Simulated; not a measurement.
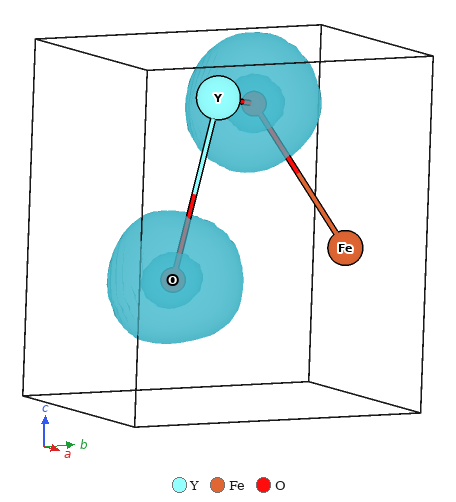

The picture shows: YFeO₂. Isosurface of the ELF at 0.7 (cyan), seen slightly off an axis. Only the valence region is drawn (cores and ρ < 0.01 e/Å³ removed). Sticks mark near contacts.

Space group P1; a generated structure, not necessarily the stable one; the SCF solution may not be the lowest one; spin-polarised.

Theory: DFT, PAW plane waves, r2SCAN.

> Where are the electrons localised?

At this value the surface marks out two regions wrapped around O (the valence shell of each), counted in one cell of 4 atoms. Regions shared between cells count once. Along the contacts the grid gives the following. Fe–O (1.87 Å): the ELF peaks at about 0.80 in the valence shell of O, 0.6 Å from its nucleus, and is about 0.20 at the midpoint: no localised pair shows between them. Y–O (2.20 Å): the ELF peaks at about 0.80 in the valence shell of O, 0.6 Å from its nucleus, and drops to about 0.15 between the two atoms: an ionic contact with no shared pair.

> How much charge does the calculation move between the atoms?

Electrons move from Y and Fe towards O. Bader charges: Y +2.05, Fe +0.76 and O −1.44 to −1.37 e.

The run behind this (4 atoms in its input) needed 52 min of wall time on 2 threads (processor not recorded). Launch command: `dft run input.yaml --threads 2 --pin off --max-ram 4096MiB --backend cpu --events-out ev --progress --plain --runs-dir out`. The program was a development build.
